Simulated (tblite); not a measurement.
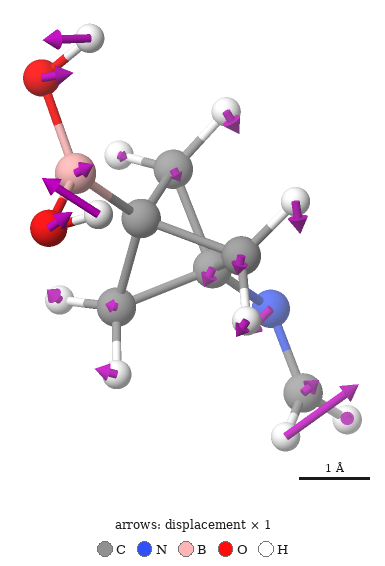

A relaxation of C$_{6}$H$_{10}$BNO$_{2}$. The starting structure is drawn; purple arrows show the displacements, at their true length. The two geometries are superimposed by the best rigid fit.

A ball-and-stick model, seen from a free direction.

Level of theory: GFN2-xTB geometry optimisation, gas phase (tblite 0.8.0). 

Question: Atoms of which element are displaced furthest, and by how much?

Answer: Hydrogen: up to 1.29 Å, against 0.57 Å for nitrogen.

Question: Describe the change and its energy.

Answer: After 138 geometry steps the energy has fallen by 1.918 eV. The atom that moves furthest after the best rigid fit is an H atom (1.29 Å). Largest moves by element: H 1.29 Å, N 0.57 Å, O 0.47 Å, C 0.31 Å, B 0.31 Å. Among the contacts that change: B–O 1.456 → 1.354 Å, C–N 1.290 → 1.253 Å, H–O 0.995 → 0.958 Å, C–H 1.120 → 1.087 Å. Bond angles that change, for instance: B–O–H 104.0° → 117.5°, B–O–H 104.9° → 117.7°, N–C–C 124.3° → 130.8°. Among other motions, torsion angles change about B–O by about 90°, B–O by about 90°, C–N by about 60°. The run took 1.8 s on 1 thread of Arm Neoverse N1, on a shared host.
